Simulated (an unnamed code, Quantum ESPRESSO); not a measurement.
# Evanescent states of CaSe, rock salt type, lattice constant set to 5.96 Å, part 3 of 4

Wanted: the complex band structure of CaSe, rock salt type, lattice constant set to 5.96 Å, as for a tunnel barrier.

Quantum ESPRESSO 7.5; plane-wave DFT, PBE, SG15 norm-conserving pseudopotentials; cross-check by the unnamed code with PAW datasets.

So far. Step 2 (Ground state): The run needed 10 iterations to bring the estimated error under 1e-09 Ry.

The structure was built from a prototype and need not be the compound's stable phase.

## Step 4: Complex band structure, with ewind = 1.0

Level of this step: complex band structure by pwcond; plane-wave DFT, PBE, SG15 norm-conserving pseudopotentials (Quantum ESPRESSO).

How much does a setting matter? One run is repeated with a change.

The input, cbs.w.in:

```
&inputcond
  outdir = './out'
  prefixl = 'scf'
  band_file = 'cbs.w'
  ikind = 0
  ewind = 1.0
  epsproj = 1e-05
  nz1 = 7
  energy0 = 6.9
  denergy = -0.23
/
4
  0.00000000 0.00000000 1.00000000
  0.50000000 0.00000000 1.00000000
  0.50000000 0.50000000 1.00000000
  0.25000000 0.00000000 1.00000000
40
```

On the command line:

```
OMP_NUM_THREADS=1 mpirun -n 2 pwcond.x -in cbs.w.in > cbs.w.out
```

Numbers of over 12 decimals in the logs are rounded to 6 here.

What it wrote:

```text
[banner, memory and clock lines left out]
Program PWCOND v.7.5 starts
[citation notice left out]

[...]
./out/scf.save/

     IMPORTANT: XC functional enforced from input :
     Exchange-correlation= PBE
                           (   1   4   3   4   0   0   0)
     Any further DFT definition will be discarded
     Please, verify this is what you really want

     Reading collected, re-writing distributed wavefunctions

===== INPUT FILE containing the left lead =====

     GEOMETRY:

     lattice parameter (alat)  =       7.9640  a.u.
     the volume                =     714.3407 (a.u.)^3
     the cross section         =      63.4250 (a.u.)^2
     l of the unit cell        =       1.4142 (alat)
     number of atoms/cell      =            4
     number of atomic types    =            2

     crystal axes: (cart. coord. in units of alat)
               a(1) = (  1.0000  0.0000  0.0000 )
               a(2) = (  0.0000  1.0000  0.0000 )
               a(3) = (  0.0000  0.0000  1.4142 )

   Cartesian axes

     site n.     atom                  positions (alat units)
          1        Ca     tau(  1)=(  0.0000  0.0000  1.4142  )
          2        Se     tau(  2)=(  0.5000  0.5000  1.4142  )
          3        Ca     tau(  3)=(  0.5000  0.5000  0.7071  )
          4        Se     tau(  4)=(  0.0000  0.0000  0.7071  )

     nr1s                      =           40
     nr2s                      =           40
     nr3s                      =           60
     nr1sx                     =           40
     nr2sx                     =           40
     nr3sx                     =           60
     nr1                       =           40
     nr2                       =           40
     nr3                       =           60
     nr1x                      =           40
     nr2x                      =           40
     nr3x                      =           60

 _______________________________
  Radii of nonlocal spheres:

     type       ibeta     ang. mom.          radius (alat units)
       Ca         1         0                    0.2612
       Ca         2         0                    0.2649
       Ca         3         1                    0.3127
       Ca         4         1                    0.3039
       Ca         5         2                    0.2888
       Ca         6         2                    0.2988
       Se         1         0                    0.3139
       Se         2         0                    0.3227
       Se         3         1                    0.3390
       Se         4         1                    0.3378
       Se         5         2                    0.4093
       Se         6         2                    0.4219
----- General information -----

----- Complex band structure calculation -----

     nrx                       =           40
     nry                       =           40
     nz1                       =            7

     energy0               =         6.9E+00
     denergy               =        -2.3E-01
     nenergy               =         40
     ecut2d                =         6.0E+01
     ewind                 =         1.0E+00
     epsproj               =         1.0E-05

     number of k_|| points=    4
                       cryst. coord.
        k(    1) = (   0.0000000   0.0000000), wk =   0.2500000
        k(    2) = (   0.5000000   0.0000000), wk =   0.2500000
        k(    3) = (   0.5000000   0.5000000), wk =   0.2500000
        k(    4) = (   0.2500000   0.0000000), wk =   0.2500000
----- Information about left lead -----

     nocros                   =           36
     noins                    =           36
     norb                     =          108
     norbf                    =          108
     nrz                      =           60

      iorb      type   ibeta   ang. mom.   m       position (alat)
        1        1       1        0        1   taunew(   1)=(  0.0000  0.0000  0.0000)
        2        1       2        0        1   taunew(   2)=(  0.0000  0.0000  0.0000)
[...]
108        2       6        2        5   taunew( 108)=(  0.5000  0.5000  1.4142)
 ngper, shell number =          293          41
 ngper, n2d =          293          70
---  E-Ef =    6.9000000  k =    0.0000000   0.0000000
---  ie =          1  ik =          1
 Nchannels of the left tip =            2
 Right moving states:
   k1(2pi/a)   k2(2pi/a)   E-Ef (eV)
   0.3173343  -0.0000000   6.9000000
   0.4056822  -0.0000000   6.9000000
 Left moving states:
   k1(2pi/a)   k2(2pi/a)   E-Ef (eV)
  -0.3173343  -0.0000000   6.9000000
  -0.4056822  -0.0000000   6.9000000

---  E-Ef =    6.6700000  k =    0.0000000   0.0000000
---  ie =          2  ik =          1
 Nchannels of the left tip =            2
 Right moving states:
   k1(2pi/a)   k2(2pi/a)   E-Ef (eV)
   0.2845554  -0.0000000   6.6700000
   0.3829571  -0.0000000   6.6700000
 Left moving states:
   k1(2pi/a)   k2(2pi/a)   E-Ef (eV)
  -0.2845554  -0.0000000   6.6700000
  -0.3829571  -0.0000000   6.6700000
[... further energies and points left out ...]
---  E-Ef =   -1.8400000  k =    0.2500000   0.0000000
---  ie =         39  ik =          4
 Nchannels of the left tip =            2
 Right moving states:
   k1(2pi/a)   k2(2pi/a)   E-Ef (eV)
   0.1067922   0.0000000  -1.8400000
  -0.2100422  -0.0000000  -1.8400000
 Left moving states:
   k1(2pi/a)   k2(2pi/a)   E-Ef (eV)
  -0.1067922   0.0000000  -1.8400000
   0.2100422  -0.0000000  -1.8400000

---  E-Ef =   -2.0700000  k =    0.2500000   0.0000000
---  ie =         40  ik =          4
 Nchannels of the left tip =            1
 Right moving states:
   k1(2pi/a)   k2(2pi/a)   E-Ef (eV)
  -0.2876708  -0.0000000  -2.0700000
 Left moving states:
   k1(2pi/a)   k2(2pi/a)   E-Ef (eV)
   0.2876708  -0.0000000  -2.0700000

[...]
```

The changed values were drawn from a wide range, not chosen for quality; the comparison shows what they did here together.

Beside the run it was changed from:

```tsv
quantity	this run	unchanged run	difference
peak of the smallest κ at the zone centre (Å⁻¹)	0.184	0.184	0
peak of the smallest κ at (1/2, 0) (Å⁻¹)	0.548	0.548	0
peak of the smallest κ at (1/2, 1/2) (Å⁻¹)	0.265	0.265	0
```

The physical values in this table stay within 0.05 %.

## Step 5: Complex bands with pwcond.x, with ikind = 1

One more run, with a changed input.

The input, cbs.bad.in:

```
&inputcond
  outdir = './out'
  prefixl = 'scf'
  tran_file = 'cbs.bad.dat'
  ikind = 1
  ewind = 4.0
  epsproj = 1e-05
  nz1 = 7
  energy0 = 6.9
  denergy = -0.23
/
4
  0.00000000 0.00000000 1.00000000
  0.50000000 0.00000000 1.00000000
  0.50000000 0.50000000 1.00000000
  0.25000000 0.00000000 1.00000000
40
```

On the command line:

```
OMP_NUM_THREADS=1 mpirun -n 2 pwcond.x -in cbs.bad.in > cbs.bad.out
```

What it wrote:

```text
[banner, memory and clock lines left out]
Program PWCOND v.7.5 starts

          URL

     ./out/scf.save/

     IMPORTANT: XC functional enforced from input :
     Exchange-correlation= PBE
                           (   1   4   3   4   0   0   0)
     Any further DFT definition will be discarded
     Please, verify this is what you really want

     Reading collected, re-writing distributed wavefunctions

===== INPUT FILE containing the left lead =====

     GEOMETRY:

     lattice parameter (alat)  =       7.9640  a.u.
     the volume                =     714.3407 (a.u.)^3
     the cross section         =      63.4250 (a.u.)^2
     l of the unit cell        =       1.4142 (alat)
     number of atoms/cell      =            4
     number of atomic types    =            2

     crystal axes: (cart. coord. in units of alat)
               a(1) = (  1.0000  0.0000  0.0000 )
               a(2) = (  0.0000  1.0000  0.0000 )
               a(3) = (  0.0000  0.0000  1.4142 )

   Cartesian axes

     site n.     atom                  positions (alat units)
          1        Ca     tau(  1)=(  0.0000  0.0000  1.4142  )
          2        Se     tau(  2)=(  0.5000  0.5000  1.4142  )
          3        Ca     tau(  3)=(  0.5000  0.5000  0.7071  )
          4        Se     tau(  4)=(  0.0000  0.0000  0.7071  )

     nr1s                      =           40
     nr2s                      =           40
     nr3s                      =           60
     nr1sx                     =           40
     nr2sx                     =           40
     nr3sx                     =           60
     nr1                       =           40
     nr2                       =           40
     nr3                       =           60
     nr1x                      =           40
     nr2x                      =           40
     nr3x                      =           60

 _______________________________
  Radii of nonlocal spheres:

     type       ibeta     ang. mom.          radius (alat units)
       Ca         1         0                    0.2612
       Ca         2         0                    0.2649
       Ca         3         1                    0.3127
       Ca         4         1                    0.3039
       Ca         5         2                    0.2888
       Ca         6         2                    0.2988
       Se         1         0                    0.3139
       Se         2         0                    0.3227
       Se         3         1                    0.3390
       Se         4         1                    0.3378
[MPI's abort notice left out]
       Se         5         2                    0.4093
       Se         6         2                    0.4219

 %%%%%%%%%%%%%%%%%%%%%%%%%%%%%%%%%%%%%%%%%%%%%%%%%%%%%%%%%%%%%%%%%%%%%%%%%%%%%%
     Error in routine do_cond (1):
     different cut-offs on left lead and scattering region
 %%%%%%%%%%%%%%%%%%%%%%%%%%%%%%%%%%%%%%%%%%%%%%%%%%%%%%%%%%%%%%%%%%%%%%%%%%%%%%

     stopping ...
[the rest left out]
```

The input was rejected at the start.

The fault put into the input: a transmission asked without a scattering region (inputcond.ikind = 1).

The message: “do_cond (1): different cut-offs on left lead and scattering region”. ikind = 1 needs a scattering region, which this input doesn't give; ikind = 0 solves the crystal alone.

## Step 6: Cross-check with the unnamed code

As a check, the same structure is run in the unnamed code.

Level of this step: plane-wave DFT, PBE, unnamed-code PAW (unnamed code).

The input, input.yaml:

```yaml
crystal:
  lattice:
    - [4.2143564159, 0.0, 0.0]
    - [0.0, 4.2143564159, 0.0]
    - [0.0, 0.0, 5.96]
  atoms:
    - { symbol: Ca, position: [0.0, 0.0, 0.0] }
    - { symbol: Se, position: [0.5, 0.5, 0.0] }
    - { symbol: Ca, position: [0.5, 0.5, 0.5] }
    - { symbol: Se, position: [0.0, 0.0, 0.5] }
kpoints:
  mp_grid: { grid: [6, 6, 6] }
hamiltonian:
  xc: pbe
scf:
  occupations: { method: fixed }
  convergence: { dr2_threshold: 1.0e-09 }
output:
  transmission:
    leads: [[0, 0]]
    kpoints: [[0, 0], [0.5, 0], [0.5, 0.5], [0.25, 0]]
    e_range: [-2.07, 6.9]
    de: 0.23
```

On the command line:

```
dft run input.yaml --threads 2 --pin off --max-ram 4096MiB --backend cpu --events-out ev --progress --plain --runs-dir out
```

What it wrote:

```text
Engine: dft, aarch64-unknown-linux-gnu
Pseudopotentials: kind: paw
Pseudopotential: Ca, paw, valence charge 10, recommended cutoff 420 eV (normal), Ca.paw
Pseudopotential: Se, paw, valence charge 16, recommended cutoff 420 eV (normal), Se.paw
Functional definition: PBE
  parameter kappa = 0.804
  parameter beta = 0.066725
  exchange = pbe_x(kappa = kappa, mu = beta*pi^2/3)
  correlation = pbe_c(beta = beta)
Crystal: 4 atoms, lattice volume = 105.854 Å³
Basis set: ecut = 420 eV, 2071 PW (Γ)
Bands: 32, of which v1, the nominal top of the filled ones, is band 26 counted from 1 (25 counted from 0)
Symmetry: 32 space group operations
Space group: Fm-3m (ITA 225), of the structure as read, at distance tolerance 4.7e-5 Å
k-points: 40 of 216
Non-local potential: Ca, projectors of the file, l = 0: 3, l = 1: 2, l = 2: 2
Non-local potential: Se, projectors of the file, l = 0: 2, l = 1: 2, l = 2: 3, l = 3: 1
PAW form: soft (Blöchl's): semilocal exchange-correlation on the pseudo side does not see the compensation charge
PAW one-centre angular grid: Ca, 110 points (default); XC on 64 Gauss nodes
PAW one-centre angular grid: Se, 590 points (default); XC on 64 Gauss nodes
Initial density: superposition of atomic densities (neutral atoms: chi_scale 0, normalization atom), corrected by the library's trained network
Initial wavefunctions: pseudopotential atomic-orbital guess
Functional: x = pbe(κ = 0.804, μ = 0.219515), c = pbe(β = 0.066725)
SCF iter   1: F=—  HF=-14580.005880 eV  |F-HF|=—  |Δ(HF+E_count)|=         —  Δρ=6.00e-4  dr2=4.77e-4  ethr=1.77e-3  ⟨swp⟩=4.5  Hψ=4948  notcnv=0  defer=138
preconditioner: auto → Resta (q_TF=auto, 2.423 Å⁻¹)  ε∞=3.8  [insulator: Δε(μ)=2.075 eV  Ē_g=8.558 eV  n_scr=28 (ndim 8)  ℏωp=14.4 eV  f_vac=0.002  ε∞_Penn≈3.8]
SCF iter   2: F=—  HF=-14580.005487 eV  |F-HF|=—  |Δ(HF+E_count)|=   3.92e-4  Δρ=3.56e-4  dr2=2.39e-4  ethr=9.17e-7  ⟨swp⟩=2.2  Hψ=2635  notcnv=0  defer=156
SCF iter   3: F=—  HF=-14580.005614 eV  |F-HF|=—  |Δ(HF+E_count)|=   1.27e-4  Δρ=2.53e-4  dr2=1.08e-4  ethr=4.60e-7  ⟨swp⟩=2.1  Hψ=2340  notcnv=0  defer=158
SCF iter   4: F=—  HF=-14580.005535 eV  |F-HF|=—  |Δ(HF+E_count)|=   7.95e-5  Δρ=9.93e-5  dr2=1.13e-5  ethr=2.08e-7  ⟨swp⟩=2.0  Hψ=2251  notcnv=0  defer=129
SCF iter   5: F=—  HF=-14580.005531 eV  |F-HF|=—  |Δ(HF+E_count)|=   3.64e-6  Δρ=2.16e-5  dr2=4.75e-7  ethr=2.18e-8  ⟨swp⟩=2.0  Hψ=2261  notcnv=0  defer=95
SCF iter   6: F=—  HF=-14580.005532 eV  |F-HF|=—  |Δ(HF+E_count)|=   8.99e-7  Δρ=4.02e-6  dr2=2.03e-8  ethr=9.13e-10  ⟨swp⟩=2.0  Hψ=1545  notcnv=0  defer=89
SCF iter   7: F=—  HF=-14580.005532 eV  |F-HF|=—  |Δ(HF+E_count)|=   2.61e-8  Δρ=1.54e-6  dr2=4.62e-9  ethr=3.90e-11  ⟨swp⟩=2.6  Hψ=2225  notcnv=0  defer=89
SCF iter   8: F=-14580.005532 eV  HF=-14580.005532 eV  |F-HF|=2.29e-10  |Δ(HF+E_count)|=  1.20e-10  Δρ=3.54e-7  dr2=2.87e-10  ethr=1.92e-12  ⟨swp⟩=8.1  Hψ=6373  notcnv=0
SCF 1 converged in 8 iterations: F = -14580.005532 eV  dr2 = 2.87e-10
  greatest PAW one-centre occupation: 1.000 electrons in one spin orbital (limit 2), on the Se atom at site 3 (counted from 0), in its partial waves of l = 2
transmission: 12 of 48 steps passed
transmission: 24 of 48 steps passed
transmission: 36 of 48 steps passed
transmission: 48 of 48 steps passed
SCF converged after 8 iterations
Free energy (F): -14580.005532 eV
Harris-Foulkes:  -14580.005532 eV  (|F-HF|=2.29e-10)
Internal energy: -14580.005532 eV  (E = F + TS)
E sigma→0 (E₀):  -14580.005532 eV
Fermi energy:    6.819196 eV
--- Per-component energies (eV) ---
  E_band       = -1035.097274
  E_kinetic    = 796.066881
  E_local      = -6466.032608  (includes V_loc(G=0)·N_el)
  E_nonlocal   = -1066.449847
  E_hartree    = 2966.559450
  E_xc         = -486.011290
  E_vxc        = -542.872804  (∫ρ·V_xc dr)
  E_paw        = -5538.126236  (= ΣΔE_a)
  E_vpaw       = 311.073924  (= ΣTr[D̂ρ^β])
  E_aug_tail   = -0.001181  (compensation charges beyond the density's cutoff)
  E_ewald      = -4786.010703
  E_smearing   = -0.000000  (= −TS)
  E_closure    = 0.000000  (closes the sum)
  Σ components = -14580.005532   (vs F -14580.005532, Δ=0.00e0)
--- Band table (eV; the first three rows and the last of 40) ---
  k-point 0: bands = [... 22 lower, 5.9079, 6.8192, 6.8192, 6.8192, 8.9043, 10.0455, 10.5366, 10.5366, ... 2 higher]
  k-point 1: bands = [... 22 lower, 5.9414, 6.2990, 6.7100, 6.7100, 8.9856, 10.3816, 10.4095, 10.7854, ... 2 higher]
  k-point 2: bands = [... 22 lower, 6.0461, 6.0461, 6.4693, 6.4693, 9.2213, 10.0088, 10.8120, 11.2489, ... 2 higher]
  k-point 39: bands = [... 22 lower, 4.8921, 4.8921, 5.1983, 5.1983, 11.2021, 11.2021, 11.2021, 11.2021, ... 2 higher]
--- Transmission ---
  basis      : 149 plane waves across, 12 finite elements along
  points     : 4, as listed
  energies   : 40 from -2.070000 to 6.900000 eV about the Fermi level, 0.230000 eV apart; the leads are filled to 1.042500 eV, and channels, transmission and decay are at 1.150000 eV
  crystal 0  : Ca2Se2, at the sites [0, 0], period 5.9600 Å: whole cells are its period
    offset         : up to 0.0000 Å between an atom of the period and one for which it stands
    channels       : 0.000000e0 a spin
    conductance    : none, the energies end too early or step too widely for 300 K: set another output.transmission.e_range or a lower de, or, where they end at an eighth of basis.ecutwfc, a higher one
    slowest decay  : 0.1784 /Å at (0.0000, 0.0000)
```

The job ended after 1.8 min (2 threads; peak memory 0.47 GiB; 93 s of CPU time).

Read from the output:

```
free energy                                      : -14580.0055 eV
gap by band count                                : 2.085 eV
symmetry operations                              : 32
slowest decay at the grid energy nearest mid-gap : 0.1784 Å⁻¹
peak of the smallest κ at the zone centre        : 0.1851 Å⁻¹
peak of the smallest κ at (1/2, 0)               : 0.5487 Å⁻¹
peak of the smallest κ at (1/2, 1/2)             : 0.2666 Å⁻¹
peak of the smallest κ at (1/4, 0)               : 0.3635 Å⁻¹
valence top, on the run's zero                   : 6.819 eV
```

K across = (0, 0) in the cell's reciprocal vectors; values within 0.0025 1/Å of each other count once, columns are sorted by size at each energy, a dash where no further value was kept. Table of Im kz of the slowest decaying states by energy, zero at the highest filled level of the SCF mesh:

```tsv
energy (eV)	decay 1 (Å⁻¹)	decay 2 (Å⁻¹)	decay 3 (Å⁻¹)
-2.07	0.369	0.881	1.15
-0.92	0.0901	0.471	0.849
0.00	0.00111	0.484	0.835
0.92	0.169	0.355	0.474
2.07	0.0753	0.178	0.360
2.99	0.104	0.270	0.387
3.91	0.183	0.310	0.467
5.06	0.0801	0.176	0.394
5.98	0.190	0.233	0.437
```

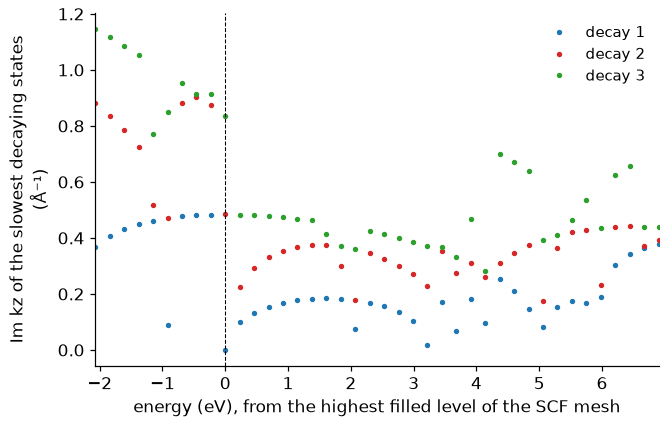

Im kz of the slowest decaying states, plotted against energy.

(Part 3 of 4 ends here.)

[Logs are printed without paths, hosts, clocks, repeated set-up lines and the standing remarks that a program may print on its own settings, such as how far it seeks lower states.]

[Hosts, paths, dates, database ids (printed as entryN), source tags and the programs' standing remarks are cut or masked in the printed files.]

[Maps of the electrostatic potential energy from the unnamed code leave out the sawtooth potential of an applied field or a dipole correction, so their vacuum need not be flat; planar profiles and work functions include it.]
